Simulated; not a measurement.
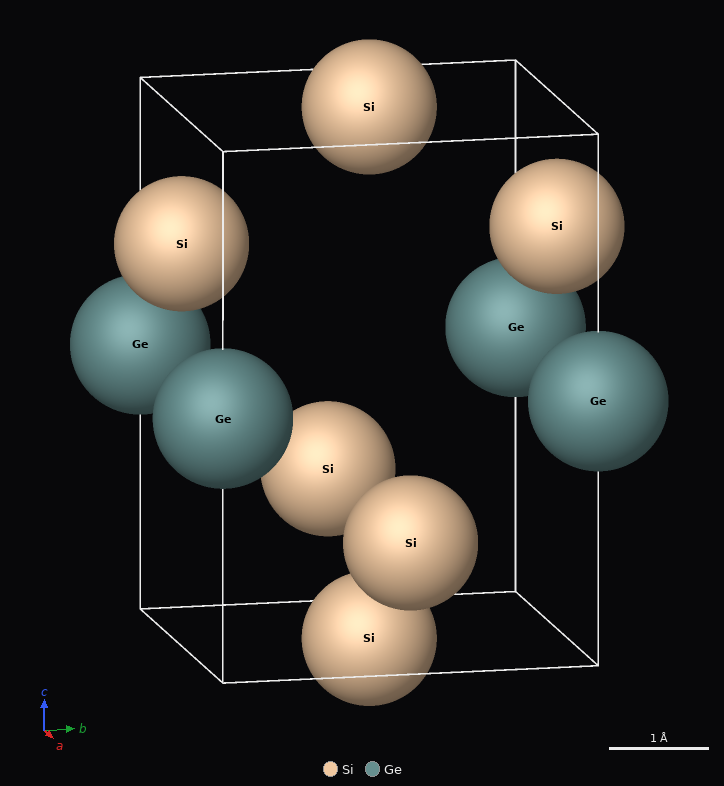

Spheres-only representation of a periodic structure, projected slightly off an axis. One conventional unit cell is framed, with atoms on its boundary repeated.

Si$_{3}$Ge, space group Pmm2 (No. 25), a = 3.768 Å, b = 3.888 Å, c = 5.484 Å, α = 90.00°, β = 90.00°, γ = 90.00°. The model was built from a structure type filled with these elements by a generator (whether the compound takes this form wasn't checked). The cell was then strained or its atoms displaced on purpose. It was the input of a calculation with the program.

This one geometry was computed with an electronic-structure code (DFT, plane waves, PAW) at three levels of theory: PBE, HSE06 and r2SCAN. It was relaxed with r2SCAN and then strained.

Question: Which level gives the highest pressure at this volume, and what does that say about its equilibrium volume?

Answer: Highest: PBE (4.8 GPa), which points to the largest equilibrium volume. Lowest, with the smallest volume: HSE06 (3.3 GPa) and r2SCAN (3.1 GPa). Levels within 0.5 GPa of each other can't be told apart.

Question: How does the band gap change with the level of theory?

Answer: PBE: a gap of 0.07 eV, indirect; r2SCAN: a gap of 0.25 eV, indirect; HSE06: a gap of 0.63 eV, indirect.

Question: Collect the results in a table.

Answer:
| level | cutoff (eV) | k-mesh of the run's cell | gap (eV) | pressure (GPa) |
| --- | --- | --- | --- | --- |
| PBE | 420 | 6×6×6 | 0.07 | 4.8 |
| HSE06 | 420 | 4×4×4 | 0.63 | 3.3 |
| r2SCAN | 500 | 6×6×6 | 0.25 | 3.1 |

Gaps are taken on the k-mesh, the band path or extra points of each run.

Wall-clock times with 4 atoms in the input: PBE single point, 6.4 s; r2SCAN single point, 14 s; HSE06 single point, 68 s. They ran on 4 threads of Arm Neoverse N1. Launch command: `dft run input.yaml --threads 4 --pin off --max-ram 3686MiB --backend cpu --events-out ev --progress --plain --runs-dir out`. This isn't a like-for-like benchmark. The hosts were shared with other jobs. The program was a development build.
